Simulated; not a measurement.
## BNH₅OF: molecular dynamics (part 1 of 4)

BNH₅OF, computed with RKS PBE0/def2-SVP.

It belongs to a series of runs on one base structure; here: dynamics from the highest image of the converged band.

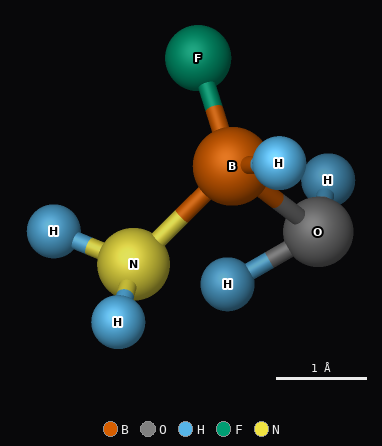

The input geometry (ball-and-stick view, seen at a tilt).

**Input**
```yaml
crystal:
  periodic: [false, false, false]
  atoms:
    - { symbol: B, position_ang: [0.169284, 0.367777, 0.202674] }
    - { symbol: O, position_ang: [-0.266985, -0.217641, 1.631613] }
    - { symbol: H, position_ang: [-1.137646, -0.629699, 1.550816] }
    - { symbol: H, position_ang: [1.270045, -0.038841, -0.107561] }
    - { symbol: F, position_ang: [-0.859341, 0.115209, -0.673946] }
    - { symbol: "N", position_ang: [0.088297, 1.824019, 0.761055] }
    - { symbol: H, position_ang: [0.967639, 2.320496, 0.876905] }
    - { symbol: H, position_ang: [-0.577768, 2.419742, 0.273489] }
    - { symbol: H, position_ang: [-0.326426, 0.942339, 1.721952] }
basis:
  gaussian: { orbitals: def2-SVP }
hamiltonian:
  xc: pbe0
md:
  timestep: 0.5
  n_steps: 200
  ensemble: nve
  temperature: 300.0
  initial_velocities: maxwell_boltzmann
  seed: 5887
```

Machine: 1 thread of Intel Xeon (Granite Rapids), 32 GiB of memory available, shared host.

Launched with:
```bash
dft run input.yaml --threads 1 --pin off --max-ram 2048MiB --backend cpu --events-out ev --progress --plain --runs-dir out
```

**Output**
```
Engine: dft, x86_64-unknown-linux-gnu
Functional definition: PBE0
  parameter a = 0.25
  parameter kappa = 0.804
  parameter beta = 0.06672455060314922
  exchange = (1 - a)*pbe_x(kappa = kappa, mu = beta*pi^2/3) + a*exact_x
  correlation = pbe_c(beta = beta)
883 factors; integrals over basis functions are off by at most 3.5e-4 eV
mean field evaluation 1: about -6995.3477 eV, gradient 5.7e1 eV
mean field evaluation 2: about -6992.3767 eV, gradient 6.9e1 eV
mean field evaluation 4: about -7001.1319 eV, gradient 2.1e0 eV
mean field evaluation 8: about -7001.1870 eV, gradient 2.1e-1 eV
mean field -7001.18707607 eV, -257.2888794705 hartree, gradient 4.8e-5 eV, S^2 0.000000; 0 other end points of the search recorded, 0 dependent functions left out
the calculation of the forces begins
reference -7001.18709809 eV, -257.2888802797 hartree; 17, 17 occupied and 64, 64 virtual orbitals, 883 factors
md step     0: t =     0.00 fs  T =   300.0 K  F+E_penalty+E_count = -7001.18707607 eV  E_kin = 0.271446 eV  conserved = -7000.91563007 eV  (25 SCF iters)
these checks for a lower state are left out or cut short: starts, cluster_reference, orbital_swaps, neighbouring_geometries, increment
883 factors; integrals over basis functions are off by at most 3.5e-4 eV
mean field evaluation 16: about -7001.1284 eV, gradient 1.4e0 eV
mean field -7001.18134613 eV, -257.2886688993 hartree, gradient 1.1e-5 eV, S^2 0.000000; 0 other end points of the search recorded, 0 dependent functions left out
the calculation of the forces begins
reference -7001.18136816 eV, -257.2886697086 hartree; 17, 17 occupied and 64, 64 virtual orbitals, 883 factors
md step     1: t =     0.50 fs  T =   293.9 K  F+E_penalty+E_count = -7001.18134613 eV  E_kin = 0.265913 eV  conserved = -7000.91543351 eV  (30 SCF iters)
[... from here on the SCF iterations and repeated set-up lines of each step are left out, up to the last step ...]
md step     2: t =     1.00 fs  T =   277.5 K  F+E_penalty+E_count = -7001.16618045 eV  E_kin = 0.251117 eV  conserved = -7000.91506362 eV  (30 SCF iters)
md step     3: t =     1.50 fs  T =   257.0 K  F+E_penalty+E_count = -7001.14717992 eV  E_kin = 0.232500 eV  conserved = -7000.91467973 eV  (31 SCF iters)
md step     4: t =     2.00 fs  T =   238.6 K  F+E_penalty+E_count = -7001.13029746 eV  E_kin = 0.215893 eV  conserved = -7000.91440401 eV  (30 SCF iters)
md step     5: t =     2.50 fs  T =   227.2 K  F+E_penalty+E_count = -7001.11985683 eV  E_kin = 0.205554 eV  conserved = -7000.91430294 eV  (32 SCF iters)
md step     6: t =     3.00 fs  T =   224.4 K  F+E_penalty+E_count = -7001.11744426 eV  E_kin = 0.203056 eV  conserved = -7000.91438863 eV  (31 SCF iters)
md step     7: t =     3.50 fs  T =   228.9 K  F+E_penalty+E_count = -7001.12171270 eV  E_kin = 0.207094 eV  conserved = -7000.91461848 eV  (31 SCF iters)
md step     8: t =     4.00 fs  T =   236.8 K  F+E_penalty+E_count = -7001.12911193 eV  E_kin = 0.214221 eV  conserved = -7000.91489125 eV  (30 SCF iters)
md step     9: t =     4.50 fs  T =   243.7 K  F+E_penalty+E_count = -7001.13555945 eV  E_kin = 0.220503 eV  conserved = -7000.91505658 eV  (30 SCF iters)
md step    10: t =     5.00 fs  T =   247.4 K  F+E_penalty+E_count = -7001.13881423 eV  E_kin = 0.223845 eV  conserved = -7000.91496913 eV  (30 SCF iters)
md step    11: t =     5.50 fs  T =   249.8 K  F+E_penalty+E_count = -7001.14065445 eV  E_kin = 0.226060 eV  conserved = -7000.91459408 eV  (30 SCF iters)
md step    12: t =     6.00 fs  T =   257.7 K  F+E_penalty+E_count = -7001.14725160 eV  E_kin = 0.233148 eV  conserved = -7000.91410321 eV  (30 SCF iters)
md step    13: t =     6.50 fs  T =   279.2 K  F+E_penalty+E_count = -7001.16644705 eV  E_kin = 0.252622 eV  conserved = -7000.91382497 eV  (30 SCF iters)
md step    14: t =     7.00 fs  T =   319.2 K  F+E_penalty+E_count = -7001.20284450 eV  E_kin = 0.288838 eV  conserved = -7000.91400642 eV  (30 SCF iters)
md step    15: t =     7.50 fs  T =   375.3 K  F+E_penalty+E_count = -7001.25421198 eV  E_kin = 0.339617 eV  conserved = -7000.91459532 eV  (30 SCF iters)
md step    16: t =     8.00 fs  T =   438.8 K  F+E_penalty+E_count = -7001.31228243 eV  E_kin = 0.397001 eV  conserved = -7000.91528154 eV  (26 SCF iters)
md step    17: t =     8.50 fs  T =   499.2 K  F+E_penalty+E_count = -7001.36737340 eV  E_kin = 0.451647 eV  conserved = -7000.91572628 eV  (30 SCF iters)
md step    18: t =     9.00 fs  T =   550.1 K  F+E_penalty+E_count = -7001.41350811 eV  E_kin = 0.497776 eV  conserved = -7000.91573192 eV  (30 SCF iters)
md step    19: t =     9.50 fs  T =   592.5 K  F+E_penalty+E_count = -7001.45138015 eV  E_kin = 0.536088 eV  conserved = -7000.91529190 eV  (30 SCF iters)
md step    20: t =    10.00 fs  T =   634.0 K  F+E_penalty+E_count = -7001.48824093 eV  E_kin = 0.573622 eV  conserved = -7000.91461940 eV  (30 SCF iters)
md step    21: t =    10.50 fs  T =   685.5 K  F+E_penalty+E_count = -7001.53441323 eV  E_kin = 0.620279 eV  conserved = -7000.91413446 eV  (30 SCF iters)
md step    22: t =    11.00 fs  T =   754.6 K  F+E_penalty+E_count = -7001.59701481 eV  E_kin = 0.682759 eV  conserved = -7000.91425622 eV  (30 SCF iters)
md step    23: t =    11.50 fs  T =   838.8 K  F+E_penalty+E_count = -7001.67406182 eV  E_kin = 0.758996 eV  conserved = -7000.91506584 eV  (30 SCF iters)
md step    24: t =    12.00 fs  T =   925.4 K  F+E_penalty+E_count = -7001.75354417 eV  E_kin = 0.837345 eV  conserved = -7000.91619943 eV  (31 SCF iters)
md step    25: t =    12.50 fs  T =   996.5 K  F+E_penalty+E_count = -7001.81879712 eV  E_kin = 0.901676 eV  conserved = -7000.91712069 eV  (30 SCF iters)
md step    26: t =    13.00 fs  T =  1037.7 K  F+E_penalty+E_count = -7001.85639759 eV  E_kin = 0.938936 eV  conserved = -7000.91746156 eV  (30 SCF iters)
md step    27: t =    13.50 fs  T =  1044.0 K  F+E_penalty+E_count = -7001.86177749 eV  E_kin = 0.944643 eV  conserved = -7000.91713484 eV  (30 SCF iters)
md step    28: t =    14.00 fs  T =  1021.6 K  F+E_penalty+E_count = -7001.84065825 eV  E_kin = 0.924367 eV  conserved = -7000.91629133 eV  (30 SCF iters)
md step    29: t =    14.50 fs  T =   985.2 K  F+E_penalty+E_count = -7001.80669874 eV  E_kin = 0.891429 eV  conserved = -7000.91527002 eV  (30 SCF iters)
md step    30: t =    15.00 fs  T =   952.3 K  F+E_penalty+E_count = -7001.77615739 eV  E_kin = 0.861650 eV  conserved = -7000.91450762 eV  (30 SCF iters)
md step    31: t =    15.50 fs  T =   935.9 K  F+E_penalty+E_count = -7001.76117152 eV  E_kin = 0.846849 eV  conserved = -7000.91432207 eV  (29 SCF iters)
md step    32: t =    16.00 fs  T =   939.7 K  F+E_penalty+E_count = -7001.76494835 eV  E_kin = 0.850242 eV  conserved = -7000.91470671 eV  (29 SCF iters)
md step    33: t =    16.50 fs  T =   957.5 K  F+E_penalty+E_count = -7001.78177912 eV  E_kin = 0.866398 eV  conserved = -7000.91538134 eV  (29 SCF iters)
md step    34: t =    17.00 fs  T =   978.2 K  F+E_penalty+E_count = -7001.80117701 eV  E_kin = 0.885135 eV  conserved = -7000.91604228 eV  (26 SCF iters)
md step    35: t =    17.50 fs  T =   990.3 K  F+E_penalty+E_count = -7001.81258118 eV  E_kin = 0.896052 eV  conserved = -7000.91652889 eV  (30 SCF iters)
md step    36: t =    18.00 fs  T =   985.1 K  F+E_penalty+E_count = -7001.80814013 eV  E_kin = 0.891363 eV  conserved = -7000.91677704 eV  (29 SCF iters)
md step    37: t =    18.50 fs  T =   958.6 K  F+E_penalty+E_count = -7001.78403019 eV  E_kin = 0.867333 eV  conserved = -7000.91669751 eV  (29 SCF iters)
md step    38: t =    19.00 fs  T =   912.6 K  F+E_penalty+E_count = -7001.74189891 eV  E_kin = 0.825730 eV  conserved = -7000.91616897 eV  (30 SCF iters)
md step    39: t =    19.50 fs  T =   856.8 K  F+E_penalty+E_count = -7001.69042965 eV  E_kin = 0.775211 eV  conserved = -7000.91521888 eV  (30 SCF iters)
md step    40: t =    20.00 fs  T =   807.0 K  F+E_penalty+E_count = -7001.64443144 eV  E_kin = 0.730191 eV  conserved = -7000.91424031 eV  (30 SCF iters)
md step    41: t =    20.50 fs  T =   778.9 K  F+E_penalty+E_count = -7001.61865247 eV  E_kin = 0.704771 eV  conserved = -7000.91388173 eV  (30 SCF iters)
md step    42: t =    21.00 fs  T =   777.9 K  F+E_penalty+E_count = -7001.61830736 eV  E_kin = 0.703818 eV  conserved = -7000.91448967 eV  (30 SCF iters)
md step    43: t =    21.50 fs  T =   794.2 K  F+E_penalty+E_count = -7001.63426324 eV  E_kin = 0.718594 eV  conserved = -7000.91566947 eV  (30 SCF iters)
md step    44: t =    22.00 fs  T =   809.3 K  F+E_penalty+E_count = -7001.64886921 eV  E_kin = 0.732295 eV  conserved = -7000.91657453 eV  (30 SCF iters)
md step    45: t =    22.50 fs  T =   808.7 K  F+E_penalty+E_count = -7001.64832973 eV  E_kin = 0.731702 eV  conserved = -7000.91662746 eV  (30 SCF iters)
md step    46: t =    23.00 fs  T =   790.7 K  F+E_penalty+E_count = -7001.63134464 eV  E_kin = 0.715420 eV  conserved = -7000.91592462 eV  (29 SCF iters)
md step    47: t =    23.50 fs  T =   765.8 K  F+E_penalty+E_count = -7001.60793840 eV  E_kin = 0.692887 eV  conserved = -7000.91505111 eV  (30 SCF iters)
md step    48: t =    24.00 fs  T =   747.6 K  F+E_penalty+E_count = -7001.59097175 eV  E_kin = 0.676415 eV  conserved = -7000.91455632 eV  (30 SCF iters)
md step    49: t =    24.50 fs  T =   744.2 K  F+E_penalty+E_count = -7001.58795959 eV  E_kin = 0.673399 eV  conserved = -7000.91456072 eV  (30 SCF iters)
md step    50: t =    25.00 fs  T =   756.1 K  F+E_penalty+E_count = -7001.59898071 eV  E_kin = 0.684156 eV  conserved = -7000.91482432 eV  (29 SCF iters)
md step    51: t =    25.50 fs  T =   779.0 K  F+E_penalty+E_count = -7001.61993989 eV  E_kin = 0.704844 eV  conserved = -7000.91509550 eV  (30 SCF iters)
md step    52: t =    26.00 fs  T =   807.9 K  F+E_penalty+E_count = -7001.64629819 eV  E_kin = 0.730974 eV  conserved = -7000.91532391 eV  (26 SCF iters)
md step    53: t =    26.50 fs  T =   838.2 K  F+E_penalty+E_count = -7001.67406007 eV  E_kin = 0.758456 eV  conserved = -7000.91560403 eV  (30 SCF iters)
md step    54: t =    27.00 fs  T =   864.9 K  F+E_penalty+E_count = -7001.69862535 eV  E_kin = 0.782618 eV  conserved = -7000.91600708 eV  (30 SCF iters)
md step    55: t =    27.50 fs  T =   881.4 K  F+E_penalty+E_count = -7001.71392723 eV  E_kin = 0.797475 eV  conserved = -7000.91645226 eV  (30 SCF iters)
md step    56: t =    28.00 fs  T =   880.9 K  F+E_penalty+E_count = -7001.71377908 eV  E_kin = 0.797092 eV  conserved = -7000.91668674 eV  (30 SCF iters)
md step    57: t =    28.50 fs  T =   861.2 K  F+E_penalty+E_count = -7001.69563089 eV  E_kin = 0.779201 eV  conserved = -7000.91643004 eV  (30 SCF iters)
md step    58: t =    29.00 fs  T =   827.5 K  F+E_penalty+E_count = -7001.66441858 eV  E_kin = 0.748740 eV  conserved = -7000.91567905 eV  (30 SCF iters)
md step    59: t =    29.50 fs  T =   792.6 K  F+E_penalty+E_count = -7001.63209115 eV  E_kin = 0.717182 eV  conserved = -7000.91490921 eV  (30 SCF iters)
md step    60: t =    30.00 fs  T =   768.8 K  F+E_penalty+E_count = -7001.61037374 eV  E_kin = 0.695626 eV  conserved = -7000.91474766 eV  (30 SCF iters)
md step    61: t =    30.50 fs  T =   758.7 K  F+E_penalty+E_count = -7001.60180131 eV  E_kin = 0.686520 eV  conserved = -7000.91528164 eV  (30 SCF iters)
md step    62: t =    31.00 fs  T =   754.4 K  F+E_penalty+E_count = -7001.59852555 eV  E_kin = 0.682592 eV  conserved = -7000.91593402 eV  (30 SCF iters)
md step    63: t =    31.50 fs  T =   745.2 K  F+E_penalty+E_count = -7001.59042939 eV  E_kin = 0.674268 eV  conserved = -7000.91616133 eV  (30 SCF iters)
md step    64: t =    32.00 fs  T =   726.2 K  F+E_penalty+E_count = -7001.57307853 eV  E_kin = 0.657105 eV  conserved = -7000.91597338 eV  (30 SCF iters)
md step    65: t =    32.50 fs  T =   699.0 K  F+E_penalty+E_count = -7001.54815227 eV  E_kin = 0.632470 eV  conserved = -7000.91568198 eV  (30 SCF iters)
md step    66: t =    33.00 fs  T =   667.4 K  F+E_penalty+E_count = -7001.51934518 eV  E_kin = 0.603895 eV  conserved = -7000.91545038 eV  (30 SCF iters)
md step    67: t =    33.50 fs  T =   635.2 K  F+E_penalty+E_count = -7001.48992974 eV  E_kin = 0.574697 eV  conserved = -7000.91523271 eV  (30 SCF iters)
md step    68: t =    34.00 fs  T =   605.9 K  F+E_penalty+E_count = -7001.46316535 eV  E_kin = 0.548189 eV  conserved = -7000.91497608 eV  (30 SCF iters)
md step    69: t =    34.50 fs  T =   583.8 K  F+E_penalty+E_count = -7001.44292643 eV  E_kin = 0.528192 eV  conserved = -7000.91473447 eV  (30 SCF iters)
md step    70: t =    35.00 fs  T =   572.8 K  F+E_penalty+E_count = -7001.43286254 eV  E_kin = 0.518237 eV  conserved = -7000.91462594 eV  (26 SCF iters)
md step    71: t =    35.50 fs  T =   574.5 K  F+E_penalty+E_count = -7001.43460685 eV  E_kin = 0.519859 eV  conserved = -7000.91474763 eV  (31 SCF iters)
md step    72: t =    36.00 fs  T =   587.1 K  F+E_penalty+E_count = -7001.44632434 eV  E_kin = 0.531215 eV  conserved = -7000.91510923 eV  (31 SCF iters)
md step    73: t =    36.50 fs  T =   604.6 K  F+E_penalty+E_count = -7001.46264944 eV  E_kin = 0.547056 eV  conserved = -7000.91559308 eV  (31 SCF iters)
md step    74: t =    37.00 fs  T =   619.7 K  F+E_penalty+E_count = -7001.47663609 eV  E_kin = 0.560689 eV  conserved = -7000.91594674 eV  (31 SCF iters)
md step    75: t =    37.50 fs  T =   627.5 K  F+E_penalty+E_count = -7001.48365446 eV  E_kin = 0.567771 eV  conserved = -7000.91588297 eV  (31 SCF iters)
md step    76: t =    38.00 fs  T =   630.2 K  F+E_penalty+E_count = -7001.48553473 eV  E_kin = 0.570213 eV  conserved = -7000.91532212 eV  (31 SCF iters)
md step    77: t =    38.50 fs  T =   637.4 K  F+E_penalty+E_count = -7001.49136043 eV  E_kin = 0.576759 eV  conserved = -7000.91460169 eV  (30 SCF iters)
md step    78: t =    39.00 fs  T =   660.8 K  F+E_penalty+E_count = -7001.51218977 eV  E_kin = 0.597893 eV  conserved = -7000.91429686 eV  (30 SCF iters)
md step    79: t =    39.50 fs  T =   705.0 K  F+E_penalty+E_count = -7001.55261537 eV  E_kin = 0.637937 eV  conserved = -7000.91467819 eV  (30 SCF iters)
md step    80: t =    40.00 fs  T =   764.0 K  F+E_penalty+E_count = -7001.60676381 eV  E_kin = 0.691290 eV  conserved = -7000.91547342 eV  (30 SCF iters)
md step    81: t =    40.50 fs  T =   824.3 K  F+E_penalty+E_count = -7001.66206761 eV  E_kin = 0.745838 eV  conserved = -7000.91622997 eV  (30 SCF iters)
md step    82: t =    41.00 fs  T =   872.4 K  F+E_penalty+E_count = -7001.70603005 eV  E_kin = 0.789343 eV  conserved = -7000.91668732 eV  (30 SCF iters)
md step    83: t =    41.50 fs  T =   899.4 K  F+E_penalty+E_count = -7001.73061142 eV  E_kin = 0.813830 eV  conserved = -7000.91678124 eV  (30 SCF iters)
md step    84: t =    42.00 fs  T =   903.0 K  F+E_penalty+E_count = -7001.73362473 eV  E_kin = 0.817082 eV  conserved = -7000.91654282 eV  (29 SCF iters)
md step    85: t =    42.50 fs  T =   886.7 K  F+E_penalty+E_count = -7001.71838461 eV  E_kin = 0.802308 eV  conserved = -7000.91607631 eV  (30 SCF iters)
md step    86: t =    43.00 fs  T =   858.2 K  F+E_penalty+E_count = -7001.69207985 eV  E_kin = 0.776541 eV  conserved = -7000.91553873 eV  (29 SCF iters)
md step    87: t =    43.50 fs  T =   826.9 K  F+E_penalty+E_count = -7001.66326398 eV  E_kin = 0.748175 eV  conserved = -7000.91508897 eV  (30 SCF iters)
md step    88: t =    44.00 fs  T =   800.6 K  F+E_penalty+E_count = -7001.63925181 eV  E_kin = 0.724402 eV  conserved = -7000.91484941 eV  (26 SCF iters)
md step    89: t =    44.50 fs  T =   783.8 K  F+E_penalty+E_count = -7001.62406845 eV  E_kin = 0.709175 eV  conserved = -7000.91489346 eV  (30 SCF iters)
md step    90: t =    45.00 fs  T =   775.9 K  F+E_penalty+E_count = -7001.61724129 eV  E_kin = 0.702009 eV  conserved = -7000.91523231 eV  (30 SCF iters)
md step    91: t =    45.50 fs  T =   771.3 K  F+E_penalty+E_count = -7001.61369365 eV  E_kin = 0.697910 eV  conserved = -7000.91578321 eV  (30 SCF iters)
md step    92: t =    46.00 fs  T =   761.3 K  F+E_penalty+E_count = -7001.60520323 eV  E_kin = 0.688867 eV  conserved = -7000.91633628 eV  (30 SCF iters)
md step    93: t =    46.50 fs  T =   737.4 K  F+E_penalty+E_count = -7001.58380486 eV  E_kin = 0.667225 eV  conserved = -7000.91658003 eV  (30 SCF iters)
md step    94: t =    47.00 fs  T =   696.6 K  F+E_penalty+E_count = -7001.54654436 eV  E_kin = 0.630287 eV  conserved = -7000.91625765 eV  (30 SCF iters)
md step    95: t =    47.50 fs  T =   645.1 K  F+E_penalty+E_count = -7001.49910787 eV  E_kin = 0.583688 eV  conserved = -7000.91541964 eV  (30 SCF iters)
md step    96: t =    48.00 fs  T =   597.0 K  F+E_penalty+E_count = -7001.45470064 eV  E_kin = 0.540170 eV  conserved = -7000.91453038 eV  (30 SCF iters)
md step    97: t =    48.50 fs  T =   566.7 K  F+E_penalty+E_count = -7001.42695730 eV  E_kin = 0.512785 eV  conserved = -7000.91417254 eV  (30 SCF iters)
md step    98: t =    49.00 fs  T =   560.1 K  F+E_penalty+E_count = -7001.42136977 eV  E_kin = 0.506832 eV  conserved = -7000.91453746 eV  (30 SCF iters)
md step    99: t =    49.50 fs  T =   571.6 K  F+E_penalty+E_count = -7001.43245473 eV  E_kin = 0.517186 eV  conserved = -7000.91526887 eV  (30 SCF iters)
md step   100: t =    50.00 fs  T =   589.2 K  F+E_penalty+E_count = -7001.44890511 eV  E_kin = 0.533082 eV  conserved = -7000.91582286 eV  (30 SCF iters)
md step   101: t =    50.50 fs  T =   603.2 K  F+E_penalty+E_count = -7001.46169204 eV  E_kin = 0.545781 eV  conserved = -7000.91591153 eV  (30 SCF iters)
md step   102: t =    51.00 fs  T =   611.2 K  F+E_penalty+E_count = -7001.46863806 eV  E_kin = 0.553009 eV  conserved = -7000.91562877 eV  (29 SCF iters)
md step   103: t =    51.50 fs  T =   616.8 K  F+E_penalty+E_count = -7001.47337742 eV  E_kin = 0.558117 eV  conserved = -7000.91526080 eV  (30 SCF iters)
md step   104: t =    52.00 fs  T =   625.8 K  F+E_penalty+E_count = -7001.48124105 eV  E_kin = 0.566202 eV  conserved = -7000.91503862 eV  (30 SCF iters)
md step   105: t =    52.50 fs  T =   641.7 K  F+E_penalty+E_count = -7001.49568532 eV  E_kin = 0.580654 eV  conserved = -7000.91503175 eV  (30 SCF iters)
md step   106: t =    53.00 fs  T =   665.1 K  F+E_penalty+E_count = -7001.51698274 eV  E_kin = 0.601785 eV  conserved = -7000.91519753 eV  (26 SCF iters)
md step   107: t =    53.50 fs  T =   693.1 K  F+E_penalty+E_count = -7001.54263432 eV  E_kin = 0.627156 eV  conserved = -7000.91547797 eV  (30 SCF iters)
```

Time and hardware: the PBE0/def2-SVP dynamics run behind this (9 atoms in its input) took 5 min of wall time on one thread of Intel Xeon 6975P-C (Granite Rapids). The machine was shared, so the time is rough. The program was a development build.
